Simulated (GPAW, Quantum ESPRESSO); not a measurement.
## CdF2 (Fm-3m): the F K absorption edge

Aim: the F K edge of CdF2 (Fm-3m) by two routes, a Lanczos recursion (XSpectra) and a sum over empty bands (GPAW), to see which features are robust.

Program: Quantum ESPRESSO 7.5. Level of theory: core-hole supercells, plane-wave PAW PBE (first program; GPAW 26.7.0 follows as the second). Results are calculated unless marked as measured.

### Step 1. Starting point

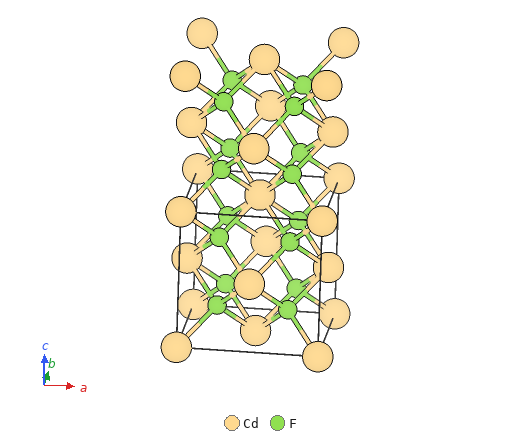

The starting structure, seen slightly off an axis (cadmium orange, fluorine green). 1×1×2 cells are drawn. This picture shows the conventional cell, with its axes. Some periodic images of atoms are drawn too.

### Step 2. Ground state of the crystal (Quantum ESPRESSO)

A plain self-consistent run shows whether there is a gap, which decides the set-up of the core-hole run.

scf.in

```
&control
   calculation='scf', prefix='x', pseudo_dir='../pp', outdir='tmp', tprnfor=.true.
/
&system
   ibrav=0, nat=3, ntyp=3, nbnd=17
   ecutwfc=57, ecutrho=560
   occupations='smearing', smearing='mv', degauss=0.015
/
&electrons
   conv_thr=3.0e-08, electron_maxstep=120
   mixing_beta=0.5
/
ATOMIC_SPECIES
Cd 1.0 Cd.pbe-n-kjpaw.UPF
F3 1.0 F.pbe-n-kjpaw.UPF
F 1.0 F.pbe-n-kjpaw.UPF
CELL_PARAMETERS angstrom
  0.00000000 2.69400000 2.69400000
  2.69400000 0.00000000 2.69400000
  2.69400000 2.69400000 0.00000000
ATOMIC_POSITIONS crystal
Cd   0.00000000 0.00000000 0.00000000
F3   0.75000000 0.75000000 0.75000000
F    0.25000000 0.25000000 0.25000000
K_POINTS automatic
9 9 9 0 0 0
```

Cd.pbe-n-kjpaw.ld1.in

```
&input
   title='Cd', zed=48., rel=1, iswitch=3, dft='PBE',
   config='[Kr] 5s2 5p0.5 4d9.5'
/
&inputp
   file_pseudopw='Cd.pbe-n-kjpaw.UPF', author='',
   lpaw=.true.,
   pseudotype=3,
   lloc=-1,
   rcloc=2.4,
   which_augfun='PSQ',
   rmatch_augfun_nc=.true.,
   nlcc=.true.,
   new_core_ps=.true.,
   rcore=1.8,
   tm=.true.,
   lgipaw_reconstruction=.true., use_paw_as_gipaw=.true.
/
6
5S  1  0  2.00  0.00  1.60  2.30  0.0
5S  1  0  0.00  6.00  1.60  2.30  0.0
5P  2  1  0.50  0.00  1.60  2.30  0.0
5P  2  1  0.00  8.00  1.60  2.30  0.0
4D  3  2  9.50  0.00  0.75  1.80  0.0
4D  3  2  0.00  4.30  0.75  1.80  0.0
```

F.pbe-n-kjpaw.ld1.in

```
&input
   title='F', zed=9., rel=1, iswitch=3, dft='PBE',
   config='[He] 2s2 2p5'
/
&inputp
   file_pseudopw='F.pbe-n-kjpaw.UPF', author='',
   lpaw=.true.,
   pseudotype=3,
   lloc=-1,
   rcloc=0.9,
   which_augfun='PSQ',
   rmatch_augfun_nc=.true.,
   nlcc=.true.,
   new_core_ps=.true.,
   rcore=0.7,
   tm=.true.,
   lgipaw_reconstruction=.true., use_paw_as_gipaw=.true.
/
4
2S  1  0  2.00  0.00  1.00  1.30  0.0
2S  1  0  0.00  0.40  1.00  1.30  0.0
2P  2  1  5.00  0.00  0.90  1.40  0.0
2P  2  1  0.00  0.15  0.90  1.40  0.0
```

On the command line:

```console
OMP_NUM_THREADS=1 mpirun --oversubscribe --bind-to none -np 4 pw.x -nk 4 -in scf.in > scf.out
```

The log of the run:

```text
     [... banner and references ...]
using ibrav=0 with symmetry is DISCOURAGED, use correct ibrav instead

     G-vector sticks info
     --------------------

     Using Slab Decomposition

     bravais-lattice index     =            0
     lattice parameter (alat)  =       7.1997  a.u.
     unit-cell volume          =     263.8878 (a.u.)^3
     number of atoms/cell      =            3
     number of atomic types    =            3
     number of electrons       =        26.00
     number of Kohn-Sham states=           17
     kinetic-energy cutoff     =      57.0000  Ry
     charge density cutoff     =     560.0000  Ry
     scf convergence threshold =      3.0E-08
     mixing beta               =       0.5000
     number of iterations used =            8  plain     mixing
     Exchange-correlation= SLA  PW   PBX  PBC
                           (   1   4   3   4   0   0   0)

     celldm(1)=   7.199651  celldm(2)=   0.000000  celldm(3)=   0.000000
     celldm(4)=   0.000000  celldm(5)=   0.000000  celldm(6)=   0.000000

     crystal axes: (cart. coord. in units of alat)
               a(1) = (   0.000000   0.707107   0.707107 )
               a(2) = (   0.707107   0.000000   0.707107 )
               a(3) = (   0.707107   0.707107   0.000000 )

     reciprocal axes: (cart. coord. in units 2 pi/alat)
               b(1) = ( -0.707107  0.707107  0.707107 )
               b(2) = (  0.707107 -0.707107  0.707107 )
               b(3) = (  0.707107  0.707107 -0.707107 )

     PseudoPot. #1 for Cd:     Pseudo is Projector augmented-wave + core cor, Zval = 12.0

     ../pp/F.pbe-n-kjpaw.UPF
     Pseudo is Projector augmented-wave + core cor, Zval =  7.0
     Shape of augmentation charge: PSQ
     Using radial grid of 1105 points,  4 beta functions with:
                l(1) =   0
                l(2) =   0
                l(3) =   1
                l(4) =   1
     Q(r) pseudized with 0 coefficients

     ../pp/F.pbe-n-kjpaw.UPF
     Pseudo is Projector augmented-wave + core cor, Zval =  7.0
     Shape of augmentation charge: PSQ
     Using radial grid of 1105 points,  4 beta functions with:
                l(1) =   0
                l(2) =   0
                l(3) =   1
                l(4) =   1
     Q(r) pseudized with 0 coefficients

     atomic species   valence    mass     pseudopotential
     Cd               12.00     1.00000     Cd( 1.00)
     F3                7.00     1.00000     F ( 1.00)
     F                 7.00     1.00000     F ( 1.00)

     24 Sym. Ops. (no inversion) found

   Cartesian axes

     site n.     atom                  positions (alat units)
         1        Cd     tau(   1) = (   0.0000000   0.0000000   0.0000000  )
         2        F3     tau(   2) = (   1.0606602   1.0606602   1.0606602  )
         3        F      tau(   3) = (   0.3535534   0.3535534   0.3535534  )

     number of k points=    35  Marzari-Vanderbilt smearing, width (Ry)=  0.0150
                       cart. coord. in units 2pi/alat
        k(    1) = (   0.0000000   0.0000000   0.0000000), wk =   0.0027435
        k(    2) = (   0.0785674   0.0785674  -0.0785674), wk =   0.0219479
        k(    3) = (   0.1571348   0.1571348  -0.1571348), wk =   0.0219479
        k(    4) = (   0.2357023   0.2357023  -0.2357023), wk =   0.0219479
        k(    5) = (   0.3142697   0.3142697  -0.3142697), wk =   0.0219479
[...]
k(   33) = (  -0.0785674  -0.5499719   0.7071068), wk =   0.0658436
        k(   34) = (  -0.0000000  -0.4714045   0.6285394), wk =   0.0658436
        k(   35) = (  -0.0785674  -0.3928371   0.7071068), wk =   0.0658436

     Dense  grid:    58887 G-vectors     FFT dimensions: (  60,  60,  60)

     Smooth grid:    15353 G-vectors     FFT dimensions: (  36,  36,  36)

     Initial potential from superposition of free atoms

     starting charge      25.9951, renormalised to      26.0000
[...]
total energy              =    -500.70863908 Ry
     estimated scf accuracy    <       0.00053679 Ry

     iteration #  5     ecut=    57.00 Ry     beta= 0.50
     Davidson diagonalization with overlap
     ethr =  2.06E-06,  avg # of iterations =  2.8

     total energy              =    -500.70871556 Ry
     estimated scf accuracy    <       0.00001181 Ry

     iteration #  6     ecut=    57.00 Ry     beta= 0.50
     Davidson diagonalization with overlap
     ethr =  4.54E-08,  avg # of iterations =  4.4

     total energy              =    -500.70872482 Ry
     estimated scf accuracy    <       0.00000162 Ry

     iteration #  7     ecut=    57.00 Ry     beta= 0.50
     Davidson diagonalization with overlap
     ethr =  6.25E-09,  avg # of iterations =  3.3

     total energy              =    -500.70872474 Ry
     estimated scf accuracy    <       0.00000266 Ry

     iteration #  8     ecut=    57.00 Ry     beta= 0.50
     Davidson diagonalization with overlap
     ethr =  6.25E-09,  avg # of iterations =  2.0

     total energy              =    -500.70872543 Ry
     estimated scf accuracy    <       0.00000016 Ry

     iteration #  9     ecut=    57.00 Ry     beta= 0.50
     Davidson diagonalization with overlap
     ethr =  6.29E-10,  avg # of iterations =  2.6

     End of self-consistent calculation

          k = 0.0000 0.0000 0.0000 (  1917 PWs)   bands (ev):

   -16.0389 -14.9327  -0.8241  -0.8241  -0.8241   0.3943   0.3943   3.7957
     3.7957   3.7957   4.2826   4.2826   4.2826   7.8406  17.4825  17.4825
    17.4825

          k = 0.0786 0.0786-0.0786 (  1913 PWs)   bands (ev):

   -15.9997 -14.9679  -0.7768  -0.7768  -0.6922   0.3793   0.3793   3.4013
     3.7128   3.7128   4.2072   4.2908   4.2908   8.3076  16.8930  17.6645
    17.6645

          k = 0.1571 0.1571-0.1571 (  1928 PWs)   bands (ev):

   -15.8909 -15.0653  -0.6605  -0.6605  -0.3287   0.3600   0.3600   2.7401
[...]
18.1512

          k = 0.2357 0.2357-0.2357 (  1922 PWs)   bands (ev):

[...]
18.7617

          k = 0.3143 0.3143-0.3143 (  1925 PWs)   bands (ev):

[...]
19.2053

          k = 0.1571 0.0000-0.0000 (  1921 PWs)   bands (ev):

[...]
k =-0.2357-0.3928 0.3928 (  1912 PWs)   bands (ev):

[...]
k =-0.1571-0.3143 0.3143 (  1917 PWs)   bands (ev):

[...]
k =-0.0786-0.2357 0.2357 (  1928 PWs)   bands (ev):

[...]
k =-0.0000-0.1571 0.1571 (  1925 PWs)   bands (ev):

[...]
k =-0.1571-0.4714 0.4714 (  1920 PWs)   bands (ev):

[...]
k = 0.3143 0.1571-0.0000 (  1925 PWs)   bands (ev):

[...]
k = 0.3928 0.2357-0.0786 (  1919 PWs)   bands (ev):

[...]
k = 0.4714 0.1571-0.0000 (  1918 PWs)   bands (ev):

[...]
k =-0.0786-0.5500 0.7071 (  1909 PWs)   bands (ev):

[...]
18.2942

          k =-0.0000-0.4714 0.6285 (  1913 PWs)   bands (ev):

[...]
2.1695   2.5796   3.8476   4.2599   4.7133  12.7982  15.5219  16.1387
    17.9477

          k =-0.0786-0.3928 0.7071 (  1905 PWs)   bands (ev):

   -15.4775 -15.4090  -0.2711   0.0741   0.1043   0.3197   0.3793   1.3119
     2.2273   2.9958   3.4690   4.1958   4.7444  12.7452  15.6025  16.8777
    16.9745

     the Fermi energy is     6.5815 ev

!    total energy              =    -500.70872548 Ry
     total all-electron energy =    -11589.083605 Ry
     estimated scf accuracy    <       0.00000001 Ry
     smearing contrib. (-TS)   =      -0.00000000 Ry
     internal energy E=F+TS    =    -500.70872548 Ry

     The total energy is F=E-TS. E is the sum of the following terms:
     one-electron contribution =     -56.74704650 Ry
     hartree contribution      =      52.19583393 Ry
     xc contribution           =     -42.22339633 Ry
     ewald contribution        =    -145.92453765 Ry
     one-center paw contrib.   =    -308.00957892 Ry

     convergence has been achieved in   9 iterations

     Forces acting on atoms (cartesian axes, Ry/au):

     atom    1 type  1   force =     0.00000000    0.00000000    0.00000000
     atom    2 type  2   force =    -0.00000000    0.00000000   -0.00000000
     atom    3 type  3   force =    -0.00000000    0.00000000    0.00000000

     Total force =     0.000000     Total SCF correction =     0.000000

     XML data file, charge density, pseudopotentials, collected wavefunctions

=------------------------------------------------------------------------------=
   JOB DONE.
=------------------------------------------------------------------------------=
```

The job ended after 16 s (4 MPI ranks of Arm Neoverse N1, shared host; peak memory 0.14 GiB).

Absorbing atoms carry a label of their own (element plus a letter or digit), as the spectrum program needs them as separate species.

The mesh shows a gap of 3.10 eV, so the hole is first treated in a charged cell, without the excited electron.

### Step 3. Spectrum without a core hole, F atom 2 (Quantum ESPRESSO)

Without a hole the spectrum is the empty density of states of the right symmetry on the absorber, weighted by matrix elements. It needs only the small cell and serves as the baseline.

The absorber has 4 Cd at 2.33 Å (tetrahedral, site symmetry -43m).

xspectra.in

```
&input_xspectra
   calculation='xanes_dipole', edge='K'
   prefix='x', outdir='tmp', xiabs=2, xe0=6.2925
   xonly_plot=.false., x_save_file='xanes.sav'
   xniter=3000, xcheck_conv=20, xerror=0.005
   xcoordcrys=.false., xepsilon(1)=1, xepsilon(2)=0, xepsilon(3)=0
/
&plot
   xnepoint=413, xemin=-10, xemax=45, terminator=.true., cut_occ_states=.true.
   xgamma=0.4
/
&pseudos
   filecore='../F.wfc'
/
&cut_occ
   cut_desmooth=0.1, cut_stepl=0.05, cut_stepu=0.05, cut_ierror=1e-5
/
7 7 7 0 0 0
```

On the command line:

```console
OMP_NUM_THREADS=1 mpirun --oversubscribe --bind-to none -np 4 xspectra.x -nk 4 -in xspectra.in > xspectra.out
```

The log of the run:

```text
     [... banner and references ...]
Reading input_file

     calculation: xanes_dipole

     xepsilon  [cartesian coordinates]:   1.000000   0.000000   0.000000

     xonly_plot: FALSE
        => complete calculation: Lanczos + spectrum plot

     filecore (core-wavefunction file): ../F.wfc

     main plot parameters:
        cut_occ_states: TRUE
        gamma_mode:  constant
        -> using xgamma [eV]:  0.40
        xemin [eV]: -10.00
        xemax [eV]:  45.00
        xnepoint:  413
        xe0 [eV]:   6.292500 (energy zero read in input file)

[...]
Results of STEP 1 successfully written in x_save_file
     x_save_file name:
     ->  xanes.sav
     x_save_file version:  2

     ... End STEP 1 ...

     ... Begin STEP 2 ...

     The spectrum is calculated using the following parameters:
        xe0 [eV]:    6.2925
        the occupied states are elimintate from the spectrum
        xemin [eV]: -10.00
        xemax [eV]:  45.00
        xnepoint:  413
        constant broadening parameter [eV]:    0.400
        Core level energy [eV]:  -696.7
         (from electron binding energy of neutral atoms in X-ray data booklet)

     Cross-section successfully written in xanes.dat

     ... End STEP 2 ...

                                END JOB XSpectra
```

Wall time 46 s (4 MPI ranks); peak memory 0.11 GiB.

The F K spectrum, F atom 2, no core hole (energy from the lowest empty level; intensity scaled to a mean of 1 over the first 20 eV; the points at xe0, where the cut of filled states can leave a spike, are interpolated):

| E (eV) | intensity |
| --- | --- |
| -2.0 | 0.03 |
| -0.5 | 0.06 |
| 1.0 | 0.19 |
| 2.5 | 0.54 |
| 4.0 | 1.53 |
| 5.5 | 0.63 |
| 7.0 | 1.57 |
| 8.5 | 0.86 |
| 10.0 | 1.94 |
| 11.5 | 1.78 |
| 13.0 | 0.64 |
| 14.5 | 0.38 |
| 16.0 | 0.74 |
| 17.5 | 0.75 |
| 19.0 | 1.58 |
| 20.5 | 1.68 |
| 22.0 | 0.91 |
| 23.5 | 0.46 |
| 25.0 | 0.39 |
| 26.5 | 0.37 |
| 28.0 | 0.68 |
| 29.5 | 0.67 |
| 31.0 | 0.45 |

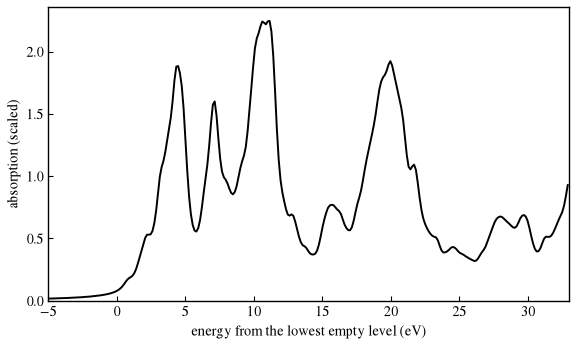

The F K edge, F atom 2, no core hole: main maxima at 4.5, 11.1 and 20.0 eV.

Main maxima below 24 eV (height): 4.5 eV (1.88), 7.1 eV (1.60), 11.1 eV (2.25), 15.7 eV (0.77) and 20.0 eV (1.92). A K edge sees empty p states on the absorber.

### Step 4. Another broadening

The final state's lifetime shortens with energy, so measured features broaden above the edge; the saved Lanczos coefficients are redrawn with a width that grows.

xspectra_plot.in

```
&input_xspectra
   calculation='xanes_dipole', edge='K'
   prefix='x', outdir='tmp', xiabs=2, xe0=6.2925
   xonly_plot=.true., x_save_file='xanes.sav'
   xniter=3000, xcheck_conv=20, xerror=0.005
   xcoordcrys=.false., xepsilon(1)=1, xepsilon(2)=0, xepsilon(3)=0
/
&plot
   xnepoint=413, xemin=-10, xemax=45, terminator=.true., cut_occ_states=.true.
   gamma_mode='variable', gamma_energy(1)=4, gamma_energy(2)=25, gamma_value(1)=0.3, gamma_value(2)=2.5
/
&pseudos
   filecore='../F.wfc'
/
&cut_occ
   cut_desmooth=0.1, cut_stepl=0.05, cut_stepu=0.05, cut_ierror=1e-5
/
7 7 7 0 0 0
```

On the command line:

```console
OMP_NUM_THREADS=1 xspectra.x -in xspectra_plot.in > xspectra_plot.out
```

The log of the run:

```text
     [... banner and references ...]
Reading input_file
     -------------------------------------------------------------------------

     calculation: xanes_dipole

     xonly_plot: TRUE
        => only the spectrum plot

     main plot parameters:
        cut_occ_states: TRUE
        gamma_mode:  variable
        -> first, constant up to point ( 4.00, 0.30) [eV]
        -> then, linear up to point (25.00, 2.50) [eV]
        -> finally, constant up to xemax
        xemin [eV]: -10.00
        xemax [eV]:  45.00
        xnepoint:  413
[...]
xemin [eV]: -10.00
        xemax [eV]:  45.00
        xnepoint:  413
        energy-dependent broadening parameter:
         -> first, constant up to point ( 4.00, 0.30) [eV]
         -> then, linear up to point (25.00, 2.50) [eV]
         -> finally, constant up to xemax
        Core level energy [eV]:  -696.7
         (from electron binding energy of neutral atoms in X-ray data booklet)

     Cross-section successfully written in xanes.dat

     -------------------------------------------------------------------------
                                END JOB XSpectra
     -------------------------------------------------------------------------
[key lines of the parts left out:]
Fermi level [eV]:   4.7444
```

Wall time 4.8 s (1 MPI rank); peak memory 0.05 GiB.

With a Lorentzian half width 0.3 eV up to 4 eV, rising linearly to 2.5 eV at 25 eV (counted from xe0, 1.5 eV below the zero used here), the maxima are 2.2 eV (0.57), 4.3 eV (1.80), 7.1 eV (1.28), 10.5 eV (1.67) and 19.6 eV (1.19).

### Step 5. Supercell without a hole, the energy reference (Quantum ESPRESSO)

The photon energy needs a difference of total energies, so the cell and mesh of the coming hole run are first run without a hole.

scf.in

```
&control
   calculation='scf', prefix='x', pseudo_dir='../pp', outdir='tmp', tprnfor=.true.
/
&system
   ibrav=0, nat=18, ntyp=2, nbnd=82
   ecutwfc=57, ecutrho=560
   occupations='fixed'
/
&electrons
   conv_thr=1.8e-07, electron_maxstep=120
   mixing_beta=0.5
/
ATOMIC_SPECIES
Cd 1.0 Cd.pbe-n-kjpaw.UPF
F 1.0 F.pbe-n-kjpaw.UPF
CELL_PARAMETERS angstrom
  -2.69400000 -2.69400000 -5.38800000
  -2.69400000 -2.69400000 5.38800000
  -2.69400000 5.38800000 2.69400000
ATOMIC_POSITIONS crystal
Cd   0.00000000 0.00000000 0.00000000
Cd   0.66666667 0.00000000 0.33333333
Cd   0.50000000 0.50000000 0.00000000
Cd   0.33333333 0.00000000 0.66666667
Cd   0.16666667 0.50000000 0.33333333
Cd   0.83333333 0.50000000 0.66666667
F    0.87500000 0.62500000 0.00000000
F    0.54166667 0.62500000 0.33333333
F    0.37500000 0.12500000 0.00000000
F    0.20833333 0.62500000 0.66666667
F    0.04166667 0.12500000 0.33333333
F    0.70833333 0.12500000 0.66666667
F    0.62500000 0.87500000 0.00000000
F    0.29166667 0.87500000 0.33333333
F    0.12500000 0.37500000 0.00000000
F    0.95833333 0.87500000 0.66666667
F    0.79166667 0.37500000 0.33333333
F    0.45833333 0.37500000 0.66666667
K_POINTS automatic
4 3 4 0 0 0
```

On the command line:

```console
OMP_NUM_THREADS=1 mpirun --oversubscribe --bind-to none -np 4 pw.x -nk 4 -in scf.in > scf.out
```

The log of the run:

```text
     [... banner and references ...]
[banner, memory and clock lines left out]
Found identity + ( -0.3333  0.0000  0.3333) symmetry
     This is a supercell, fractional translations are disabled
     using ibrav=0 with symmetry is DISCOURAGED, use correct ibrav instead

     G-vector sticks info

     bravais-lattice index     =            0
     lattice parameter (alat)  =      12.4702  a.u.
     unit-cell volume          =    1583.3270 (a.u.)^3
     number of atoms/cell      =           18
[...]
atom    2 type  1   force =    -0.00000016    0.00000016    0.00000000
     atom    3 type  1   force =    -0.00000000    0.00000000    0.00000000
[...]
atom   17 type  2   force =    -0.00000162    0.00000017   -0.00000168
     atom   18 type  2   force =     0.00000017   -0.00000162   -0.00000168

     Total force =     0.000007     Total SCF correction =     0.000006
     SCF correction compared to forces is large: reduce conv_thr to get better values

     XML data file, charge density, pseudopotentials, collected wavefunctions
[key lines of the parts left out:]
!    total energy              =   -3004.25234314 Ry
convergence has been achieved in  12 iterations
```

Elapsed: 5.3 min, on 4 MPI ranks; peak memory 0.58 GiB.

Reference energy: -946065.091 eV with the cores included.

(Part 1 of 5 ends here.)

[Banner, clock and machine lines of the logs are left out without a mark of their own.]

[Logs are printed without paths, hosts, clocks, repeated set-up lines and the standing remarks that a program may print on its own settings, such as how far it seeks lower states.]

[Hosts, paths, dates, database ids (printed as entryN), source tags and the programs' standing remarks are cut or masked in the printed files.]

[Lists of maxima count a maximum above −3 eV only where it reaches 4 % of the highest in the window and stands out from its surroundings by 2 % of it (1.5 % where it reaches 55 %); shoulders and weaker maxima are passed over, and of the rest the first, up to two pre-edge ones and the few strongest are named.]
